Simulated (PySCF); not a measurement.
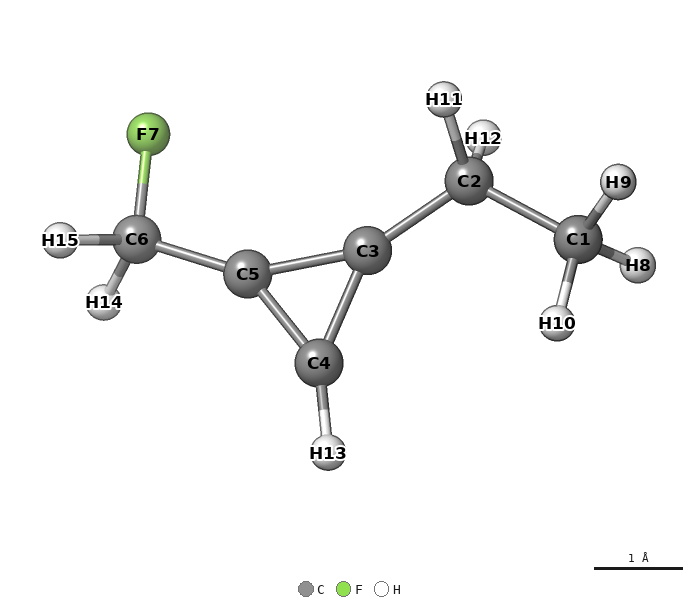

The atoms are numbered. State: charge +1, singlet. Geometry: a frame of a GFN2-xTB molecular-dynamics simulation, not a minimum.

**How are the neighbours of atom 1 arranged?**

C1 has 4 neighbours (C2 at 1.50, H8 at 1.06, H9 at 1.10, H10 at 1.09 Å); the arrangement is tetrahedral.

**How are the neighbours of atom 2 arranged?**

C2 has 4 neighbours (C1 at 1.50, C3 at 1.42, H11 at 1.16, H12 at 1.07 Å); the arrangement is tetrahedral.

**How are the neighbours of atom 6 arranged?**

C6 has 4 neighbours (C5 at 1.44, F7 at 1.33, H14 at 1.12, H15 at 1.15 Å); the arrangement is tetrahedral.

**What is the dihedral angle C2–C3–C5–C6?**

19° in size, that is syn (eclipsed).

Timing: the PBE0/pcSseg-1 NMR shielding run behind this (15 atoms in its input) took 62 s on one thread (processor not recorded).
